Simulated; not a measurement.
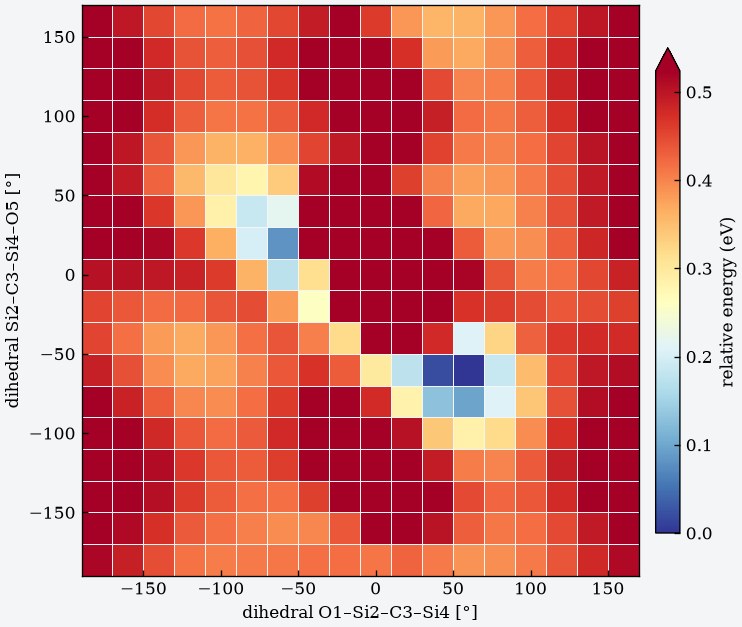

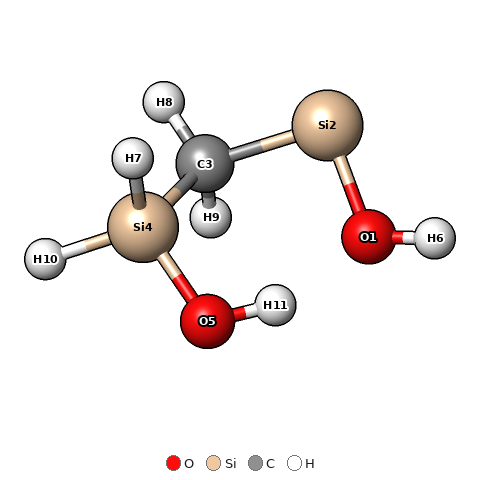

Energy landscape of CH₆O₂Si₂. 
- Coordinates scanned: (1) dihedral O1–Si2–C3–Si4; (2) dihedral Si2–C3–Si4–O5.
- Nothing is relaxed (all other coordinates rigid).
- The grid has 18 × 18 points.
- Energies: eV, counted from the lowest grid point.
- Energies and slopes of some neighbouring points disagree (a jump in structure or state, or too coarse a mesh).
- These are results of an electronic-structure code, RKS SPW92 (LDA)/def2-SVP, not measurements.

The picture shows one coloured cell a grid point, one colour for all values above the top of the scale. The second picture is the structure at the lowest point.

### What does the map say about the system?

The lowest grid point is at dihedral O1–Si2–C3–Si4 = 60°, dihedral Si2–C3–Si4–O5 = −60°. Some other grid points that lie below all their computed neighbours, which need not make them true minima: dihedral O1–Si2–C3–Si4 = −60°, dihedral Si2–C3–Si4–O5 = 20° (0.082 eV higher); dihedral O1–Si2–C3–Si4 = 40°, dihedral Si2–C3–Si4–O5 = 160° (0.360 eV higher); dihedral O1–Si2–C3–Si4 = −120°, dihedral Si2–C3–Si4–O5 = −60° (0.369 eV higher). The highest grid point, dihedral O1–Si2–C3–Si4 = 0°, dihedral Si2–C3–Si4–O5 = 0°, lies 3.351 eV above the lowest.

Each point was launched as `dft run input.yaml --threads 1 --pin off --max-ram 2560MiB --backend cpu --events-out ev --progress --plain --runs-dir out`. Time for the 324 points that were run: 9.4 min on 1 thread of AMD EPYC 9R14 (Zen 4), with other jobs on the host.
